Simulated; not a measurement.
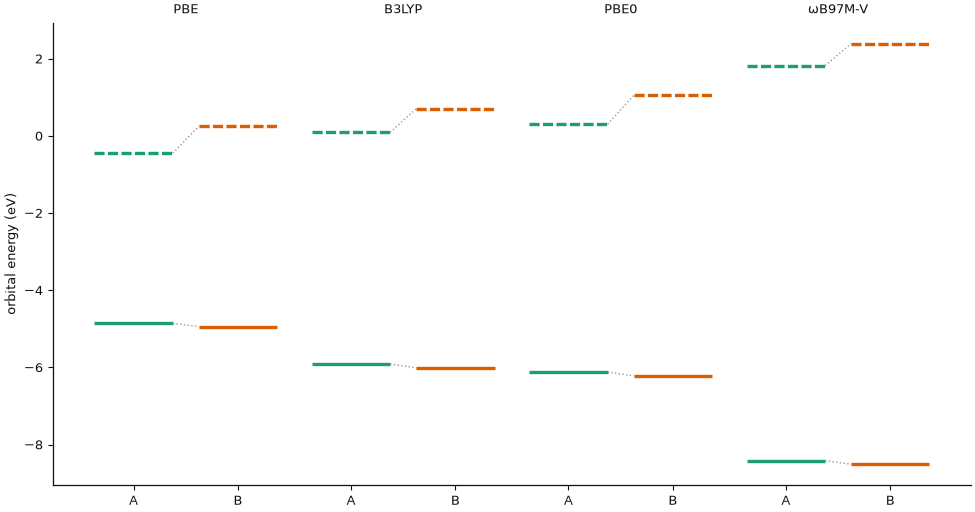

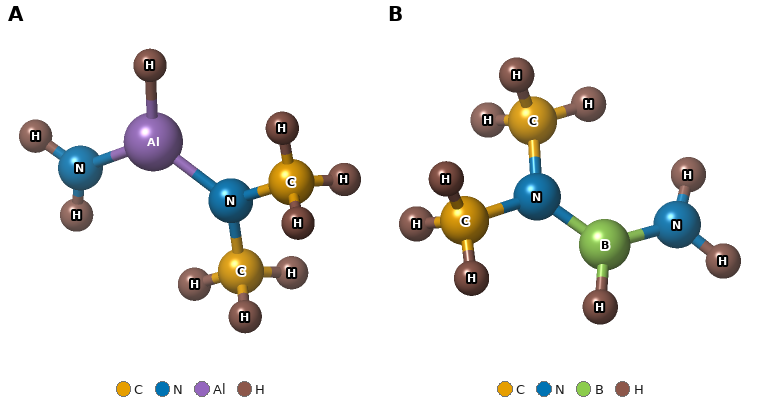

One change: A, C₂H₉AlN₂ (SMILES C[N](C)[AlH][NH2]), becomes B, C₂H₉BN₂ (SMILES CN(C)BN). AlNH₃ (bound through Al) on N is replaced by BNH₃ (bound through B). HOMO (solid) and LUMO (dashed) computed in def2-TZVPP at PBE0-D4/def2-TZVP geometries, both minima by their frequencies, gas phase. Empty levels above zero depend strongly on the basis.

What does the change do to HOMO and LUMO?

Answer. PBE: the HOMO falls by 0.09 eV, the LUMO rises by 0.70 eV, and the separation goes from 4.41 to 5.19 eV. B3LYP: the HOMO falls by 0.10 eV, the LUMO rises by 0.62 eV, and the separation goes from 6.00 to 6.72 eV. PBE0: the HOMO falls by 0.11 eV, the LUMO rises by 0.76 eV, and the separation goes from 6.42 to 7.28 eV. ωB97M-V: the HOMO falls by 0.10 eV, the LUMO rises by 0.57 eV, and the separation goes from 10.23 to 10.90 eV.

Do the functionals agree on the effect?

Answer. They agree on the direction for both levels; the HOMO shift lies between −0.11 and −0.09 eV and the LUMO shift between 0.57 and 0.76 eV, while the separations themselves differ by up to 5.8 eV between functionals.

Caveats: one conformer of each flexible molecule.
